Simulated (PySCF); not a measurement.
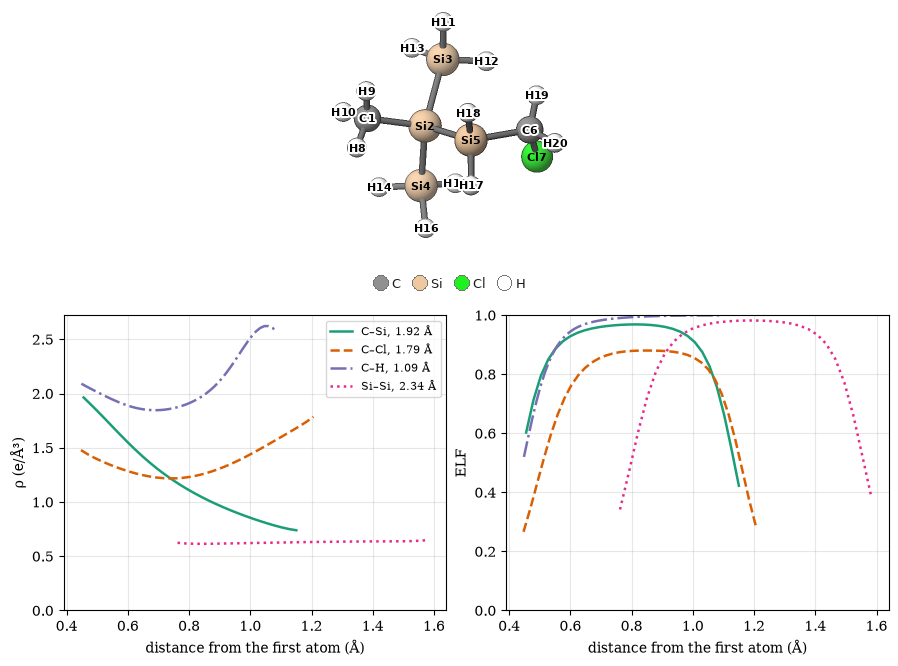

Figure 1: C2H13ClSi4 (SMILES C[Si]([SiH3])([SiH3])[SiH2]CCl). Total electron density and ELF along straight lines between neighbouring atoms. The curves leave out the atomic cores. The structure is drawn too.

Geometry: GFN2-xTB.

All numbers below come from PBE0/pcSseg-1, SCF density, gas phase, non-relativistic (PySCF).

Input file:

```
{"job": {"kind": "nmr", "xc": "PBE0", "basis": "pcSseg-1"}, "charge": 0, "multiplicity": 1}
C     -0.967015    -1.574634    -1.571816
Si    -0.397724    -0.156765    -0.405015
Si    -1.973974    -0.044350     1.330754
Si    -0.303558     1.801317    -1.696349
Si     1.714391    -0.819074     0.367611
C      2.069322     0.252580     1.916834
Cl     1.692753     1.958834     1.542893
H     -0.274784    -1.715419    -2.397099
H     -1.043853    -2.522707    -1.047237
H     -1.942348    -1.359625    -1.998900
H     -2.071479    -1.292045     2.097591
H     -1.637060     1.005246     2.293160
H     -3.329457     0.244937     0.853024
H     -1.379251     1.854801    -2.693355
H     -0.444030     2.997675    -0.867304
H      0.950750     1.930969    -2.443516
H      2.843423    -0.564244    -0.538766
H      1.929405    -2.195264     0.847238
H      1.449878    -0.019165     2.767884
H      3.109464     0.227610     2.229033
```

Command:

```sh
OMP_NUM_THREADS=1 python probes_run.py task.json out
```

Compare the contacts.

Answer. C–Si (1.92 Å): ρ is about 0.9 e/Å³ halfway; the ELF peaks at about 0.95 between the atoms, as expected for a covalent bond.
C–Cl (1.79 Å): the density is about 1.3 e/Å³ at the midpoint; the ELF peaks at about 0.90 between the atoms; localised, covalent bonding.
C–H (1.09 Å): ρ is about 2 e/Å³ halfway; the ELF climbs to about 1 towards the hydrogen, as it does in any bond to H (an ordinary covalent bond to hydrogen).
Si–Si (2.34 Å): the density is about 0.63 e/Å³ at the midpoint; the ELF peaks at about 1 between the atoms, as expected for localised, covalent bonding.

Time and hardware: the PBE0/pcSseg-1 NMR shielding run behind this (20 atoms in its input) took 66 s (wall time) on one thread of Arm Neoverse V1, with a peak memory of 0.99 GiB. The host was shared, so the time is rough.
